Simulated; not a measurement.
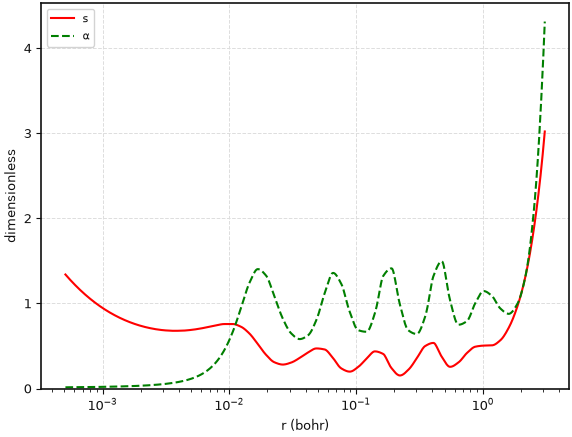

The einsteinium ion Es³⁺; electrons: [Rn] 5f9 6d1 (high spin). Level of theory: scalar-relativistic Kohn-Sham, SCAN, spin-polarised, spherical densities, finite nucleus. Computed with the in-house radial solver.

The plot shows the reduced density gradient s and the kinetic indicator α = (τ − τW)/τunif, the ingredients of GGAs and meta-GGAs.

**Read the plot.**

s starts near 1.34 at the inner end, has maxima between the shells at r = 0.011 bohr (0.76), 0.049 bohr (0.47), 0.14 bohr (0.44) and 0.41 bohr (0.54), and grows in the tail, to 3.0 at 3.1 bohr. α peaks at r = 0.017 bohr (1.4), 0.066 bohr (1.4), 0.19 bohr (1.4), 0.47 bohr (1.5) and 1.0 bohr (1.1), where shells overlap, and is small where one s orbital dominates. In the tail α rises again, to 4.3 at the end, as it does where the highest occupied level has l > 0.

The run behind this took 0.32 s of wall time on one thread (processor not recorded).
